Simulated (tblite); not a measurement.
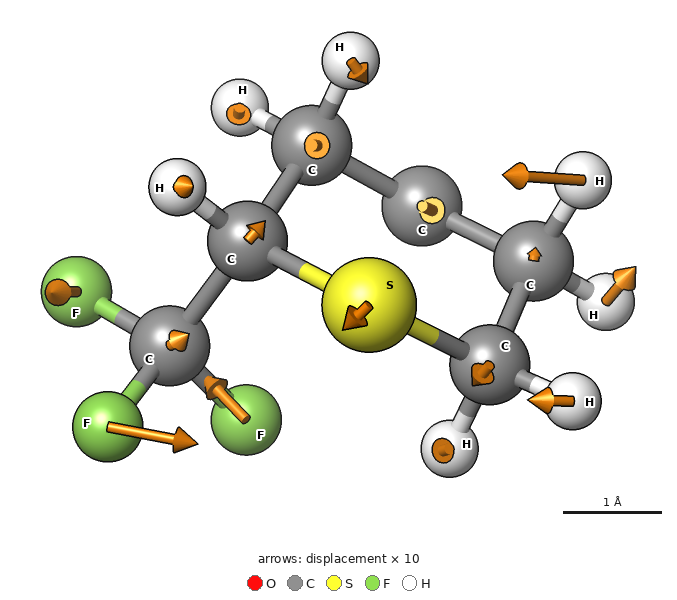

A relaxation of C6H7F3OS. The starting structure is drawn; orange arrows show the displacements, magnified 10 times. The two geometries are superimposed by the best rigid fit.

Style: ball-and-stick. Shown at a tilt.

Computed with GFN2-xTB geometry optimisation, gas phase (tblite 0.8.0). 

Q: What happened in the run?

A: The energy falls by 13.2 kJ/mol in 47 geometry steps. An H atom moves most after the best rigid fit: 0.11 Å. By element the largest moves are H 0.11 Å, F 0.10 Å, C 0.07 Å, O 0.05 Å, S 0.04 Å. Some distances before and after: C–O 1.236 → 1.200 Å, C–F 1.359 → 1.338 Å, C–S 1.844 → 1.824 Å, C–C 1.507 → 1.524 Å. Bond angles that change, for instance: C–C–H 111.5° → 108.1°, S–C–H 108.1° → 104.8°, C–C–C 117.6° → 114.5°.

Timing: the GFN2-xTB geometry optimisation behind this (18 atoms in its input) took 0.37 s of wall time on one thread of Arm Neoverse V1, with a peak memory of 0.18 GiB. The host was shared, so the time is rough.
